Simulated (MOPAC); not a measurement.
**C2H4F3GaO (SMILES FC(F)(F)C[O][GaH2]) at PM6-D3**

Aim: the vertical ionisation energy of C2H4F3GaO at PM6-D3, from 2 runs. 

The results are computed with MOPAC 23.2.5.

### 1 Starting point

C2H4F3GaO has 11 atoms, charge 0, and is taken as a singlet. As SMILES, `FC(F)(F)C[O][GaH2]`. The shape was relaxed beforehand at PM6-D3. This is one conformer, not always the lowest.

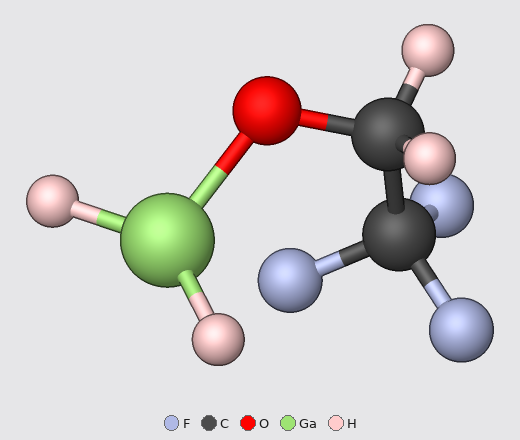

The structure, seen from a chosen angle (fluorine light blue, carbon dark grey, oxygen red, gallium green, hydrogen pink).

### 2 The harmonic vibrations at PM6-D3

run.mop reads:

```
PM6-D3 THERMO(298,398,100) FORCE AUX(PRECISION=9) THREADS=1

FC(F)(F)C[O][GaH2]
F 0.167151 1 -1.268379 1 2.072873 1
C -0.213643 1 -0.866543 1 0.858607 1
F -0.942671 1 -1.881893 1 0.379582 1
F 0.936634 1 -0.943618 1 0.126259 1
C -0.828083 1 0.548046 1 0.738804 1
O 0.137408 1 1.340155 1 0.109940 1
Ga 0.950695 1 0.628983 1 -1.398497 1
H -1.794377 1 0.538510 1 0.192354 1
H -0.980126 1 1.013859 1 1.739655 1
H 2.291959 1 1.257921 1 -1.445565 1
H 0.055222 1 -0.201336 1 -2.242840 1
```

Command:

```sh
$ mopac run.mop
```

run.out, shortened:

```text
MOPAC v23.2.5
PM6-D3 CALCULATION RESULTS
[...]
           Empirical Formula: C2 H4 O F3 Ga  =    11 atoms
      MOLECULAR POINT GROUP   :   C1
[...]
 DIPOLE           X         Y         Z       TOTAL
 POINT-CHG.     1.768     0.567     0.551     1.937
 HYBRID        -0.594     0.143     0.026     0.611
 SUM            1.175     0.709     0.576     1.488
          GRADIENT NORM =   0.10463
[...]
          ZERO POINT ENERGY      37.925 KCAL/MOL
[...]
 FREQUENCY            49.09         C  5 -- Ga 7         +11.9% (539.6%)      1.2%
[...]
 FREQUENCY           124.71         C  2 -- Ga 7         +10.4% (190.9%)     83.9%
[...]
 FREQUENCY          2394.24         Ga 7 -- H 11         +91.3% ( 96.0%)    100.0%
[...]
 FREQUENCY          2408.99         Ga 7 -- H 10         +92.1% ( 95.6%)    100.0%
[...]
 FREQUENCY          2633.41         C  5 -- H  8         +56.6% ( 78.1%)     98.7%
[...]
 FREQUENCY          2699.33         C  5 -- H  9         +58.1% ( 75.3%)     97.2%
[...]
   TEMP. (K)   PARTITION FUNCTION   H.O.F.    ENTHALPY  HEAT CAPACITY ENTROPY
                                   KCAL/MOL   CAL/MOLE    CAL/K/MOL  CAL/K/MOL
 298.00  VIB.     0.7568D+02                  3158.9514    21.6977    19.1982
         ROT.     0.4016D+06                   888.2803     2.9808    28.6222
         INT.     0.3039D+08                  4047.2317    24.6785    47.8204
         TRA.     0.2158D+28                  1480.4672     4.9680    41.3112
         TOT.                     -212.295    5527.6989    29.6465    89.1316
 298.00  VIB.     0.7568D+02                  3158.9514    21.6977    19.1982
         ROT.     0.4016D+06                   888.2803     2.9808    28.6222
[...]
           FORCE CONSTANT IN CARTESIAN COORDINATES (Millidynes/A)
    ATOM   CHEMICAL       X               Y               Z
   NUMBER   SYMBOL  FORCE CONSTANT  FORCE CONSTANT  FORCE CONSTANT
      1       F        8.024858        0.930496        0.858174
      2       C        8.995058        8.797272        7.554047
      3       F        1.480679        7.362172        0.861897
      4       F        1.637014        1.671420        5.894033
      5       C        6.164629        6.124632        7.067307
      6       O        2.486842        4.275853        4.426396
      7      Ga        2.716487        5.202741        4.269768
      8       H        2.218048        1.518213        1.642988
      9       H        2.039126        1.224729        2.125046
     10       H        0.226635        2.253390        1.322433
[...]
 * JOB ENDED NORMALLY *
[...]
```

Wall time 0.3 s (1 thread of Arm Neoverse N1, shared host).

### 3 The doublet cation: a single-point energy at PM6-D3

run.mop reads:

```
UHF DOUBLET 1SCF DISP CHARGE=1 PM6-D3 THREADS=1 AUX(PRECISION=6)


F      0.167151 1    -1.268379 1     2.072873 1
C     -0.213643 1    -0.866543 1     0.858607 1
F     -0.942671 1    -1.881893 1     0.379582 1
F      0.936634 1    -0.943618 1     0.126259 1
C     -0.828083 1     0.548046 1     0.738804 1
O      0.137408 1     1.340155 1     0.109940 1
Ga     0.950695 1     0.628983 1    -1.398497 1
H     -1.794377 1     0.538510 1     0.192354 1
H     -0.980126 1     1.013859 1     1.739655 1
H      2.291959 1     1.257921 1    -1.445565 1
H      0.055222 1    -0.201336 1    -2.242840 1
```

Command:

```sh
$ mopac run.mop
```

run.out, shortened:

```text
MOPAC v23.2.5
PM6-D3 CALCULATION RESULTS
[...]
           Empirical Formula: C2 H4 O F3 Ga  =    11 atoms
      MOLECULAR POINT GROUP   :   C1
[...]
     SCF FIELD WAS ACHIEVED
[...]
                              SUM =         23.33870 KCAL/MOL = FINAL HEAT OF FORMATION
          TOTAL ENERGY            =      -2054.78867 EV
          ELECTRONIC ENERGY       =      -6394.54916 EV
          CORE-CORE REPULSION     =       4339.76050 EV
          COSMO AREA              =        131.52 SQUARE ANGSTROMS
          COSMO VOLUME            =        123.65 CUBIC ANGSTROMS
          IONIZATION POTENTIAL    =         17.741082 EV
          ALPHA SOMO LUMO (EV)    =        -18.347 -6.296
          BETA  SOMO LUMO (EV)    =        -17.741 -9.509
          NO. OF ALPHA ELECTRONS  =         21
          NO. OF BETA  ELECTRONS  =         20
          MOLECULAR WEIGHT        =        170.7832         POINT GROUP:  C1
[...]
              NET ATOMIC CHARGES AND DIPOLE CONTRIBUTIONS
  ATOM NO.   TYPE          CHARGE      No. of ELECS.   s-Pop       p-Pop
    1          F          -0.065495        7.0655     1.97287     5.09262
    2          C           0.415445        3.5846     1.17840     2.40616
    3          F          -0.085159        7.0852     1.97296     5.11220
    4          F          -0.155781        7.1558     1.96400     5.19178
    5          C          -0.225751        4.2258     1.14398     3.08177
    6          O           0.086726        5.9133     1.85178     4.06150
    7         Ga           0.075658        2.9243     1.35352     1.57082
    8          H           0.287453        0.7125     0.71255
    9          H           0.260825        0.7392     0.73917
   10          H           0.208638        0.7914     0.79136
   11          H           0.197441        0.8026     0.80256
 DIPOLE           X         Y         Z       TOTAL
 POINT-CHG.    -2.498     3.806    -0.757     4.615
 HYBRID         0.058     0.026     0.472     0.476
 SUM           -2.440     3.832    -0.285     4.552
[...]
                    (S**2)  =    0.769823
[...]
 * JOB ENDED NORMALLY *
[...]
```

It took 0.04 s on 1 thread of Arm Neoverse N1, shared host.

### 4 Outcome

Level: PM6-D3.

| quantity | value |
| --- | --- |
| run 2, PM6-D3: heat of formation | -212.3 kcal/mol |
| run 2, PM6-D3: lowest harmonic wavenumber | 49 cm⁻¹ |
| run 2, PM6-D3: highest harmonic wavenumber | 2699 cm⁻¹ |
| run 2, PM6-D3: zero-point energy | 158.7 kJ/mol |
| doublet cation: total energy | -75.51209 Eh |
| doublet cation: HOMO energy (over α and β) | -17.74 eV |
| doublet cation: LUMO energy (over α and β) | -9.51 eV |
| doublet cation: dispersion energy | -9.96 kJ/mol |
| doublet cation: heat of formation | 23.3 kcal/mol |
| doublet cation: ⟨S²⟩ | 0.770 |
| vertical ionisation energy (to the doublet cation) | 10.218 eV |

**Reading.** Removing an electron at fixed nuclei costs 10.22 eV (986 kJ/mol). All 27 modes (run 2, PM6-D3) are real, so the shape is a minimum at this level.
